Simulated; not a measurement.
# I(V) of Pd(100) / 2 layers LiF / Pd(100)

Wanted: I(V), the biased transmission and the potential profile of Pd(100) / 2 layers LiF / Pd(100).

Main program and level: unnamed code; plane-wave DFT, PBE+D3(BJ), PAW files; relaxation of a short slab with its lowest layers held; PAW set soft_1, in the first sound run; inputs show where later runs differ.

### Step 1. The starting structure

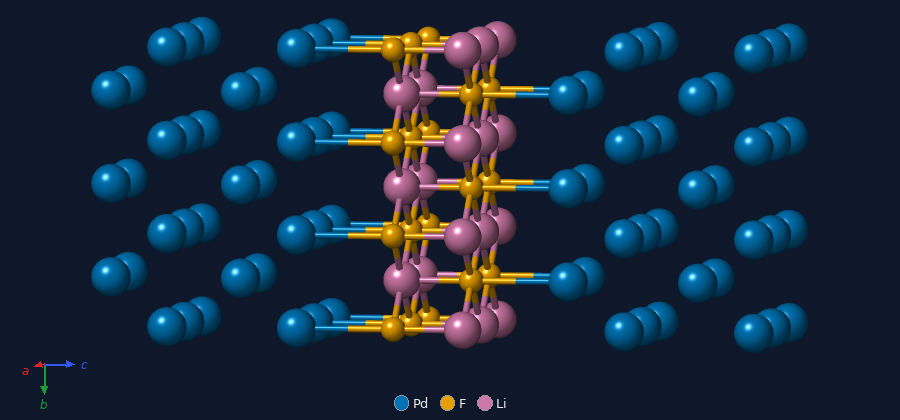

The cell as given, from the side, with the c axis across the page (palladium blue, fluorine orange, lithium pink). 2×3×1 cells are drawn. Some periodic images of atoms are drawn too.

The cell holds 12 atoms: 8 Pd, 2 F and 2 Li. Cell: a = 2.751 Å, b = 2.751 Å, c = 34.553 Å, α = 90.0°, β = 90.0°, γ = 90.0°. It derives from LiF and Pd. Vacuum lies along c.

### Step 2. Relaxing the junction's middle

The distances at the junction aren't known in advance. A short slab of four layers a side finds them cheaply; its lowest layers are held. D3(BJ) dispersion is added in case the barrier binds weakly; it also acts between the metal's atoms, where it tends to overbind.

Input file input.yaml:

```yaml
crystal:
  lattice:
    - [2.7505039575, 0.0, 0.0]
    - [0.0, 2.7505039575, 0.0]
    - [0.0, 0.0, 34.5528844979]
  atoms:
    - { symbol: Pd, position: [0.5, 0.5, 0.173646863] }
    - { symbol: Pd, position: [0.0, 0.0, 0.2299344936] }
    - { symbol: Pd, position: [0.5, 0.5, 0.2862221243] }
    - { symbol: Pd, position: [0.0, 0.0, 0.3425097549] }
    - { symbol: F, position: [0.0, 0.0, 0.426439072] }
    - { symbol: Li, position: [0.5, 0.5, 0.426439072] }
    - { symbol: F, position: [0.5, 0.5, 0.4867374965] }
    - { symbol: Li, position: [0.0, 0.0, 0.4867374965] }
    - { symbol: Pd, position: [0.5, 0.5, 0.5706668136] }
    - { symbol: Pd, position: [0.0, 0.0, 0.6269544443] }
    - { symbol: Pd, position: [0.5, 0.5, 0.6832420749] }
    - { symbol: Pd, position: [0.0, 0.0, 0.7395297055] }
kpoints:
  mp_grid: { grid: [9, 9, 1] }
hamiltonian:
  xc: pbe
  dispersion: d3bj
  pseudopotentials: { kind: paw, paw: { folder: soft_1 } }
scf:
  occupations: { method: fermi_dirac, width: 0.1 }
relax:
  f_tol: 0.03
  max_steps: 80
  constraints: [{ sites: [0, 1] }]
output:
  write_potential: true
  write_density: true
  volumetric_format: npy
```

Run with:

```bash
> dft run input.yaml --threads 4 --pin off --max-ram 15360MiB --backend cpu --events-out ev --progress --plain --runs-dir out
```

Numbers of over 12 decimals in the logs are rounded to 6 here.

The log of the run:

```text
Warning: crystal.symmetry: narrowed to the stabiliser of the relax constraints — unitary ops 16 → 8; lowered at sites 0, 1, 10, 11 (the operations that carried what is held of a site onto what its image site leaves free; the constrained walk keeps no symmetry that its constraints do not admit)
Engine: dft, aarch64-unknown-linux-gnu
Pseudopotentials: kind: paw
Pseudopotential: Pd, paw, valence charge 18, recommended cutoff 420 eV (normal), soft_1/Pd.paw
Pseudopotential: F, paw, valence charge 7, recommended cutoff 420 eV (normal), soft_1/F.paw
Pseudopotential: Li, paw, valence charge 3, recommended cutoff 420 eV (normal), soft_1/Li.paw
Functional definition: PBE
  parameter kappa = 0.804
  parameter beta = 0.066725
  exchange = pbe_x(kappa = kappa, mu = beta*pi^2/3)
  correlation = pbe_c(beta = beta)
Crystal: 12 atoms, lattice volume = 261.402 Å³
Basis set: ecut = 420 eV, 5199 PW (Γ), exchange–correlation on 40×40×480 points (8 copies of the dense FFT grid, shifted against one another)
Bands: 99, of which v1, the nominal top of the filled ones, is band 82 counted from 1 (81 counted from 0)
Symmetry: 8 space group operations
k-points: 15 of 81
Non-local potential: Pd, projectors of the file, l = 0: 2, l = 1: 2, l = 2: 2, l = 3: 1
Non-local potential: F, projectors of the file, l = 0: 2, l = 1: 2, l = 2: 1
Non-local potential: Li, projectors of the file, l = 0: 3, l = 1: 2, l = 2: 1
PAW form: soft (Blöchl's): semilocal exchange-correlation on the pseudo side does not see the compensation charge
PAW one-centre angular grid: Pd, 590 points (default); XC on 64 Gauss nodes
PAW one-centre angular grid: F, 110 points (default); XC on 64 Gauss nodes
PAW one-centre angular grid: Li, 110 points (default); XC on 96 Gauss nodes
Initial density: superposition of atomic densities (neutral atoms: chi_scale 0, normalization atom)
Initial wavefunctions: pseudopotential atomic-orbital guess
Functional: x = pbe(κ = 0.804, μ = 0.219515), c = pbe(β = 0.066725)
SCF iter   1: F=—  HF=-57831.073359 eV  |F-HF|=—  |Δ(HF+E_count)|=         —  Δρ=1.40e-1  dr2=1.67e2  ethr=3.10e-3  ⟨swp⟩=7.1  Hψ=5960  notcnv=0  defer=11
preconditioner: auto → LDOS  [metal: Δε(μ)=0.029 eV  Ē_g=7.292 eV  σ=0.100 eV  W_gap=0.07  n_scr=70 (ndim 8)  ℏωp=22.0 eV  f_vac=0.354  D(μ)=14.07/eV (n_scr^D=126)  β→1.0]
SCF iter   2: F=—  HF=-57830.664594 eV  |F-HF|=—  |Δ(HF+E_count)|=   4.09e-1  Δρ=1.35e-1  dr2=4.66e1  ethr=3.10e-3  ⟨swp⟩=3.5  Hψ=3967  notcnv=0  defer=57
SCF iter   3: F=—  HF=-57817.900558 eV  |F-HF|=—  |Δ(HF+E_count)|=    1.28e1  Δρ=2.78e-2  dr2=2.03e0  ethr=3.10e-3  ⟨swp⟩=3.1  Hψ=3552  notcnv=0  defer=81
SCF iter   4: F=—  HF=-57817.673283 eV  |F-HF|=—  |Δ(HF+E_count)|=   2.27e-1  Δρ=8.64e-3  dr2=6.96e-1  ethr=1.24e-3  ⟨swp⟩=2.6  Hψ=2414  notcnv=0  defer=83
SCF iter   5: F=—  HF=-57817.640514 eV  |F-HF|=—  |Δ(HF+E_count)|=   3.28e-2  Δρ=5.58e-3  dr2=2.20e-1  ethr=4.25e-4  ⟨swp⟩=2.4  Hψ=2476  notcnv=0  defer=75
SCF iter   6: F=—  HF=-57817.634377 eV  |F-HF|=—  |Δ(HF+E_count)|=   6.14e-3  Δρ=2.45e-3  dr2=4.57e-2  ethr=1.34e-4  ⟨swp⟩=2.0  Hψ=1902  notcnv=0  defer=82
SCF iter   7: F=—  HF=-57817.632939 eV  |F-HF|=—  |Δ(HF+E_count)|=   1.44e-3  Δρ=9.19e-4  dr2=5.61e-3  ethr=2.78e-5  ⟨swp⟩=2.0  Hψ=1946  notcnv=0  defer=82
SCF iter   8: F=—  HF=-57817.632803 eV  |F-HF|=—  |Δ(HF+E_count)|=   1.36e-4  Δρ=2.83e-4  dr2=3.26e-4  ethr=3.42e-6  ⟨swp⟩=2.2  Hψ=2129  notcnv=0  defer=82
SCF iter   9: F=—  HF=-57817.632917 eV  |F-HF|=—  |Δ(HF+E_count)|=   1.14e-4  Δρ=9.72e-5  dr2=1.37e-4  ethr=1.99e-7  ⟨swp⟩=2.4  Hψ=2209  notcnv=0  defer=82
SCF iter  10: F=-57817.632905 eV  HF=-57817.632923 eV  |F-HF|=1.81e-5  |Δ(HF+E_count)|=   5.91e-6  Δρ=6.37e-5  dr2=2.18e-5  ethr=1.37e-8  ⟨swp⟩=11.1  Hψ=12436  notcnv=0
SCF 1 converged in 10 iterations: F = -57817.632905 eV  dr2 = 2.18e-5
  greatest PAW one-centre occupation: 1.000 electrons in one spin orbital (limit 2), on the Li atom at site 7 (counted from 0), in its partial waves of l = 0
relax step   1: F+E_penalty+E_count = -57817.63290501 eV  Δ(F+E_penalty+E_count) = +0.000e0 eV  max|allowed force component| = 1.642e-1 eV/Å  Δτ_max = 0.0000 Å  (10 SCF iters, dr2 threshold 2.25e-5 eV, accepted)
Initial density: handed on by an earlier stage of this run
Initial wavefunctions: those handed on with the density
SCF iter   1: F=—  HF=-57817.842083 eV  |F-HF|=—  |Δ(HF+E_count)|=         —  Δρ=1.77e-2  dr2=7.40e0  ethr=3.10e-3  ⟨swp⟩=5.1  Hψ=4167  notcnv=0  defer=52
preconditioner: auto → LDOS  [metal: Δε(μ)=0.007 eV  Ē_g=8.780 eV  σ=0.100 eV  W_gap=0.02  n_scr=70 (ndim 8)  ℏωp=22.5 eV  f_vac=0.358  D(μ)=16.48/eV (n_scr^D=188)  β→1.0]
SCF iter   2: F=—  HF=-57817.774176 eV  |F-HF|=—  |Δ(HF+E_count)|=   6.79e-2  Δρ=9.88e-3  dr2=7.49e-1  ethr=3.10e-3  ⟨swp⟩=2.1  Hψ=2372  notcnv=0  defer=76
SCF iter   3: F=—  HF=-57817.689894 eV  |F-HF|=—  |Δ(HF+E_count)|=   8.43e-2  Δρ=5.77e-3  dr2=1.17e-1  ethr=4.57e-4  ⟨swp⟩=2.4  Hψ=2508  notcnv=0  defer=76
SCF iter   4: F=—  HF=-57817.663246 eV  |F-HF|=—  |Δ(HF+E_count)|=   2.66e-2  Δρ=9.03e-4  dr2=3.60e-3  ethr=7.15e-5  ⟨swp⟩=2.2  Hψ=2513  notcnv=0  defer=81
SCF iter   5: F=—  HF=-57817.662579 eV  |F-HF|=—  |Δ(HF+E_count)|=   6.67e-4  Δρ=4.35e-4  dr2=1.51e-3  ethr=2.19e-6  ⟨swp⟩=2.2  Hψ=2126  notcnv=0  defer=81
SCF iter   6: F=—  HF=-57817.662533 eV  |F-HF|=—  |Δ(HF+E_count)|=   4.66e-5  Δρ=2.98e-4  dr2=5.78e-4  ethr=9.19e-7  ⟨swp⟩=1.0  Hψ=1403  notcnv=0  defer=81
SCF iter   7: F=—  HF=-57817.662521 eV  |F-HF|=—  |Δ(HF+E_count)|=   1.18e-5  Δρ=1.51e-4  dr2=1.42e-4  ethr=3.52e-7  ⟨swp⟩=1.0  Hψ=1403  notcnv=0  defer=81
SCF iter   8: F=—  HF=-57817.662516 eV  |F-HF|=—  |Δ(HF+E_count)|=   5.40e-6  Δρ=5.17e-5  dr2=1.80e-5  ethr=8.64e-8  ⟨swp⟩=1.5  Hψ=1527  notcnv=0  defer=81
SCF iter   9: F=—  HF=-57817.662516 eV  |F-HF|=—  |Δ(HF+E_count)|=   3.01e-7  Δρ=1.52e-5  dr2=3.08e-6  ethr=1.10e-8  ⟨swp⟩=2.0  Hψ=1759  notcnv=0  defer=81
SCF iter  10: F=-57817.662516 eV  HF=-57817.662516 eV  |F-HF|=4.24e-7  |Δ(HF+E_count)|=   1.17e-7  Δρ=1.10e-5  dr2=5.41e-7  ethr=1.03e-9  ⟨swp⟩=10.9  Hψ=11313  notcnv=0
SCF 2 converged in 10 iterations: F = -57817.662516 eV  dr2 = 5.41e-7
  greatest PAW one-centre occupation: 1.000 electrons in one spin orbital (limit 2), on the Li atom at site 5 (counted from 0), in its partial waves of l = 0
relax step   2: F+E_penalty+E_count = -57817.66251552 eV  Δ(F+E_penalty+E_count) = -2.961e-2 eV  max|allowed force component| = 6.441e-2 eV/Å  Δτ_max = 0.1936 Å  (10 SCF iters, dr2 threshold 1.68e-6 eV, accepted)
[...]
SCF iter   4: F=—  HF=-57817.681053 eV  |F-HF|=—  |Δ(HF+E_count)|=   5.08e-2  Δρ=7.77e-4  dr2=9.08e-3  ethr=1.72e-4  ⟨swp⟩=2.0  Hψ=2436  notcnv=0  defer=76
SCF iter   5: F=—  HF=-57817.680229 eV  |F-HF|=—  |Δ(HF+E_count)|=   8.23e-4  Δρ=4.32e-4  dr2=1.85e-3  ethr=5.54e-6  ⟨swp⟩=2.4  Hψ=2229  notcnv=0  defer=76
SCF iter   6: F=—  HF=-57817.680184 eV  |F-HF|=—  |Δ(HF+E_count)|=   4.52e-5  Δρ=2.71e-4  dr2=5.50e-4  ethr=1.13e-6  ⟨swp⟩=1.2  Hψ=1532  notcnv=0  defer=76
SCF iter   7: F=—  HF=-57817.680181 eV  |F-HF|=—  |Δ(HF+E_count)|=   2.79e-6  Δρ=1.44e-4  dr2=1.35e-4  ethr=3.35e-7  ⟨swp⟩=1.3  Hψ=1453  notcnv=0  defer=76
SCF iter   8: F=—  HF=-57817.680183 eV  |F-HF|=—  |Δ(HF+E_count)|=   1.96e-6  Δρ=5.23e-5  dr2=1.57e-5  ethr=8.22e-8  ⟨swp⟩=1.5  Hψ=1582  notcnv=0  defer=76
SCF iter   9: F=—  HF=-57817.679965 eV  |F-HF|=—  |Δ(HF+E_count)|=   2.18e-4  Δρ=1.39e-5  dr2=3.38e-6  ethr=9.59e-9  ⟨swp⟩=2.1  Hψ=2222  notcnv=0  defer=75
SCF iter  10: F=—  HF=-57817.679965 eV  |F-HF|=—  |Δ(HF+E_count)|=   7.66e-8  Δρ=9.41e-6  dr2=5.44e-7  ethr=2.06e-9  ⟨swp⟩=2.0  Hψ=1755  notcnv=0  defer=75
SCF iter  11: F=—  HF=-57817.679965 eV  |F-HF|=—  |Δ(HF+E_count)|=   1.13e-7  Δρ=3.65e-6  dr2=1.02e-7  ethr=6.10e-11  ⟨swp⟩=10.2  Hψ=10473  notcnv=0
SCF iter  12: F=-57817.679965 eV  HF=-57817.679965 eV  |F-HF|=1.92e-8  |Δ(HF+E_count)|=   1.68e-8  Δρ=1.73e-6  dr2=2.85e-8  ethr=6.10e-11  ⟨swp⟩=9.1  Hψ=9309  notcnv=0
SCF 3 converged in 12 iterations: F = -57817.679965 eV  dr2 = 2.85e-8
relax step   3: F+E_penalty+E_count = -57817.67996506 eV  Δ(F+E_penalty+E_count) = -1.745e-2 eV  max|allowed force component| = 1.055e-1 eV/Å  Δτ_max = 0.1950 Å  (12 SCF iters, accepted)
[...]
relax step   4: F+E_penalty+E_count = -57817.69197243 eV  Δ(F+E_penalty+E_count) = -1.201e-2 eV  max|allowed force component| = 5.527e-2 eV/Å  Δτ_max = 0.1951 Å  (10 SCF iters, dr2 threshold 1.71e-6 eV, accepted)
iter 1 solved again at ethr=2.28e-4 eV; its pass at ethr=3.10e-3 eV (dr2=3.74e-1 eV) is discarded
SCF iter   1: F=—  HF=-57817.723935 eV  |F-HF|=—  |Δ(HF+E_count)|=         —  Δρ=6.80e-3  dr2=3.69e-1  ethr=2.28e-4  ⟨swp⟩=1.2  Hψ=4939  notcnv=0  defer=77
preconditioner: auto → LDOS  [metal: Δε(μ)=0.006 eV  Ē_g=8.860 eV  σ=0.100 eV  W_gap=0.02  n_scr=70 (ndim 8)  ℏωp=22.5 eV  f_vac=0.366  D(μ)=16.77/eV (n_scr^D=188)  β→1.0]
SCF iter   2: F=—  HF=-57817.714835 eV  |F-HF|=—  |Δ(HF+E_count)|=   9.10e-3  Δρ=4.24e-3  dr2=1.42e-1  ethr=2.25e-4  ⟨swp⟩=2.2  Hψ=2290  notcnv=0  defer=77
SCF iter   3: F=—  HF=-57817.694836 eV  |F-HF|=—  |Δ(HF+E_count)|=   2.00e-2  Δρ=1.56e-3  dr2=7.66e-3  ethr=8.64e-5  ⟨swp⟩=2.0  Hψ=2443  notcnv=0  defer=77
SCF iter   4: F=—  HF=-57817.693235 eV  |F-HF|=—  |Δ(HF+E_count)|=   1.60e-3  Δρ=2.81e-4  dr2=8.76e-4  ethr=4.67e-6  ⟨swp⟩=2.9  Hψ=2550  notcnv=0  defer=77
SCF iter   5: F=—  HF=-57817.693171 eV  |F-HF|=—  |Δ(HF+E_count)|=   6.41e-5  Δρ=1.31e-4  dr2=2.66e-4  ethr=5.34e-7  ⟨swp⟩=2.0  Hψ=1991  notcnv=0  defer=77
SCF iter   6: F=—  HF=-57817.693161 eV  |F-HF|=—  |Δ(HF+E_count)|=   9.15e-6  Δρ=1.02e-4  dr2=7.58e-5  ethr=1.62e-7  ⟨swp⟩=1.1  Hψ=1403  notcnv=0  defer=77
SCF iter   7: F=—  HF=-57817.693032 eV  |F-HF|=—  |Δ(HF+E_count)|=   1.30e-4  Δρ=5.56e-5  dr2=1.94e-5  ethr=4.62e-8  ⟨swp⟩=2.0  Hψ=1880  notcnv=0  defer=82
SCF iter   8: F=—  HF=-57817.693031 eV  |F-HF|=—  |Δ(HF+E_count)|=   1.62e-7  Δρ=1.77e-5  dr2=1.78e-6  ethr=1.18e-8  ⟨swp⟩=1.2  Hψ=1455  notcnv=0  defer=82
SCF iter   9: F=—  HF=-57817.693032 eV  |F-HF|=—  |Δ(HF+E_count)|=   2.44e-7  Δρ=4.78e-6  dr2=1.49e-7  ethr=1.09e-9  ⟨swp⟩=2.1  Hψ=1918  notcnv=0  defer=82
SCF iter  10: F=-57817.693032 eV  HF=-57817.693032 eV  |F-HF|=1.10e-8  |Δ(HF+E_count)|=   8.08e-8  Δρ=2.33e-6  dr2=2.96e-8  ethr=6.10e-11  ⟨swp⟩=9.9  Hψ=10005  notcnv=0
SCF 5 converged in 10 iterations: F = -57817.693032 eV  dr2 = 2.96e-8
relax step   5: F+E_penalty+E_count = -57817.69303165 eV  Δ(F+E_penalty+E_count) = -1.059e-3 eV  max|allowed force component| = 2.560e-2 eV/Å  Δτ_max = 0.0678 Å  (10 SCF iters, accepted)
NSCF: frozen V_eff on 15 k-points
the band table was solved once a step of the walk had ended and its energy, with any forces and stress, was formed, with the checks that follow a solve (7746 applications of the Hamiltonian). They found nothing against the state; the energy, forces and stress were not computed again (output.eigenvalues in the input reference)
WARN: The output density's exchange-correlation potential varies sharply where the density is thin. Do not read a vacuum level from v_tot or v_xc, or from such a field of the output density. On a cell that repeats whose density bears no net charge and no dipole along the vacuum's axis use v_es (v_loc + v_h of the components); under efield.dipole_correction with no amplitude use v_es + v_field, which holds any externa [...]
SCF converged after 10 iterations
Free energy (F): -57817.693032 eV
Harris-Foulkes:  -57817.693032 eV  (|F-HF|=1.10e-8)
Internal energy: -57817.168174 eV  (E = F + TS)
E sigma→0 (E₀):  -57817.430603 eV
Entropy (-TS):   -0.524858 eV (-43.738 meV/atom)
Fermi energy:    7.334301 eV
--- Per-component energies (eV) ---
  E_band       = -3040.830077
  E_kinetic    = 4021.648730
  E_local      = -254286.637431  (includes V_loc(G=0)·N_el)
  E_nonlocal   = 3104.207170
  E_hartree    = 124669.413345
  E_xc         = -1278.621916
  E_vxc        = -1619.728101  (∫ρ·V_xc dr)
  E_paw        = -30948.273169  (= ΣΔE_a)
  E_vpaw       = -3599.150508  (= ΣTr[D̂ρ^β])
  E_aug_tail   = 0.003897  (compensation charges beyond the density's cutoff)
  E_ewald      = 96906.043961
  E_disp       = -4.952760  (pairwise vdW)
  E_smearing   = -0.524858  (= −TS)
  E_closure    = 0.000000  (closes the sum)
  Σ components = -57817.693032   (vs F -57817.693032, Δ=0.00e0)
--- Forces (eV/Å), atoms counted from 1 ---
  atom   1  Pd    -0.00000000     0.00000000    -0.00618817
  atom   2  Pd    -0.00000000     0.00000000    -0.00192002
  atom   3  Pd     0.00000000     0.00000000     0.00092953
  atom   4  Pd     0.00000000     0.00000000     0.00940814
  atom   5  F      0.00000000    -0.00000000     0.01679528
  atom   6  Li     0.00000000     0.00000000     0.02085664
  atom   7  F     -0.00000000     0.00000000    -0.02325757
  atom   8  Li    -0.00000000     0.00000000    -0.02560260
  atom   9  Pd     0.00000000    -0.00000000     0.00186429
  atom  10  Pd     0.00000000    -0.00000000     0.00318085
  atom  11  Pd     0.00000000    -0.00000000     0.00203000
  atom  12  Pd     0.00000000    -0.00000000     0.00192675
  max |Σ_I F_I| component: 2.31e-5 eV/Å
--- Band table (eV; the first three rows and the last of 15) ---
  k-point 0: bands = [... 78 lower, 6.7374, 6.7374, 7.1560, 7.1565, 7.3181, 7.3183, 7.4257, 7.4257, ... 13 higher]
  k-point 1: bands = [... 78 lower, 6.9457, 6.9463, 6.9708, 6.9713, 7.2177, 7.2181, 7.3237, 7.3900, ... 13 higher]
  k-point 2: bands = [... 78 lower, 6.6884, 6.6889, 6.8178, 6.8185, 7.2616, 7.2626, 7.4104, 7.4110, ... 13 higher]
  k-point 14: bands = [... 78 lower, 7.7278, 7.7286, 7.8049, 7.8050, 10.9939, 10.9960, 12.2167, 12.2211, ... 13 higher]
--- Relaxed structure (5 steps of the walk, 5 accepted, 0 SCFs on fresh bases) ---
  F+E_penalty+E_count = -57817.69303165 eV   max|allowed force component| = 2.560e-2 eV/Å
  atoms:
    - { symbol: Pd, position: [0.5, 0.5, 0.173647] }
    - { symbol: Pd, position: [0.0, 0.0, 0.229934] }
    - { symbol: Pd, position: [0.5, 0.5, 0.286237] }
    - { symbol: Pd, position: [3.9631478519971804e-19, 0.0, 0.342672] }
    - { symbol: F, position: [-1.946257058112733e-17, 0, 0.418465] }
    - { symbol: Li, position: [0.5, 0.5, 0.417654] }
    - { symbol: F, position: [0.5, 0.5, 0.477742] }
    - { symbol: Li, position: [-2.0259889683083186e-17, 0.0, 0.478437] }
    - { symbol: Pd, position: [0.5, 0.5, 0.553092] }
    - { symbol: Pd, position: [-4.24963277468081e-17, 0.0, 0.609543] }
    - { symbol: Pd, position: [0.5, 0.5, 0.665865] }
    - { symbol: Pd, position: [-4.235490037159478e-17, 0.0, 0.722176] }
```

The job ended after 66 s (4 threads of Arm Neoverse V1, shared host; peak memory 0.96 GiB; 4.4 min of CPU time).

The steps of the relaxation:

```csv
step,energy less that of the first step (eV),largest force component (eV/Å)
1,0.0000,0.1642
2,-0.0296,0.0644
3,-0.0471,0.1055
4,-0.0591,0.0553
5,-0.0601,0.0256
```

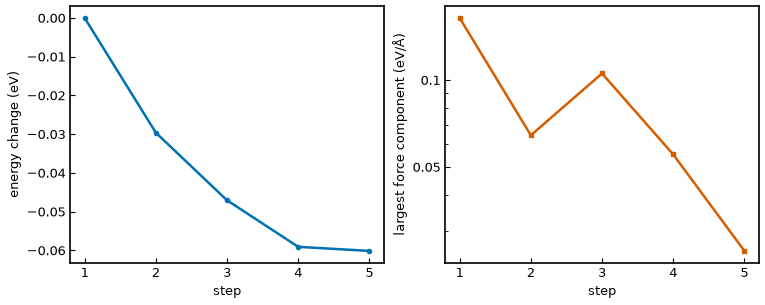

Energy and largest force along the relaxation.

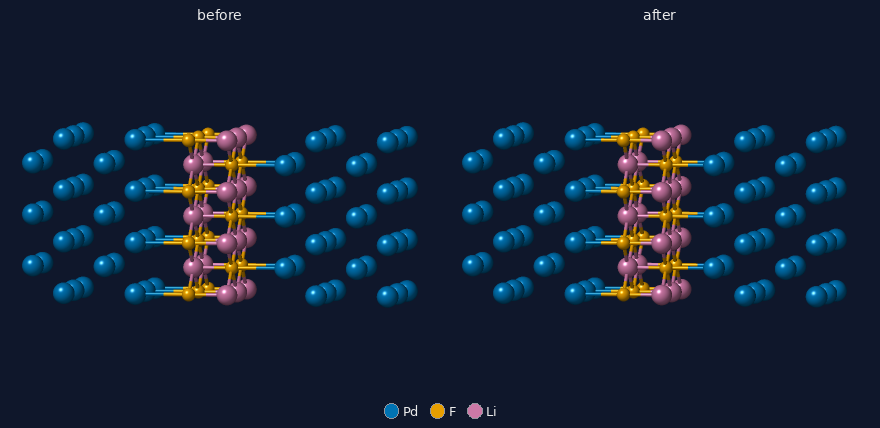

The structure before and after the relaxation, drawn at the same scale.

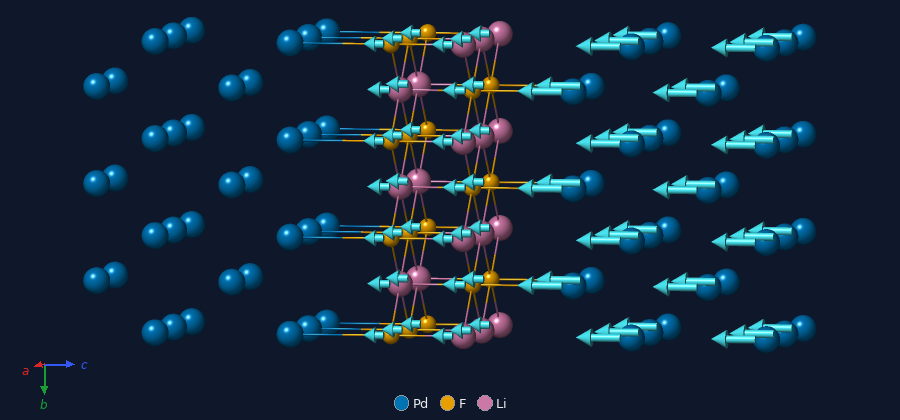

Displacements in the relaxation, exaggerated; the longest in the cell stands for 0.61 Å. 2×3×1 cells are drawn. Some periodic images of atoms are drawn too.

The atoms that moved most (Å):

```csv
atom,dx,dy,dz,length
Pd9,0.000,0.000,-0.607,0.607
Pd10,0.000,0.000,-0.602,0.602
Pd11,0.000,0.000,-0.600,0.600
Pd12,0.000,0.000,-0.600,0.600
F7,0.000,0.000,-0.311,0.311
Li6,0.000,0.000,-0.304,0.304
Li8,0.000,0.000,-0.287,0.287
F5,0.000,0.000,-0.276,0.276
```

Numbers from this step:

```
free energy             : -57817.6930 eV
energy at zero smearing : -57817.4306 eV
Fermi energy            : 7.334 eV
```

The largest force component on a free atom ends at 0.026 eV/Å, under the tolerance of 0.03, after 5 steps.

(Continued in part 2 of 2.)

[Logs are printed without paths, hosts, clocks, repeated set-up lines and the standing remarks that a program may print on its own settings, such as how far it seeks lower states.]

[Hosts, paths, dates, database ids (printed as entryN), source tags and the programs' standing remarks are cut or masked in the printed files.]
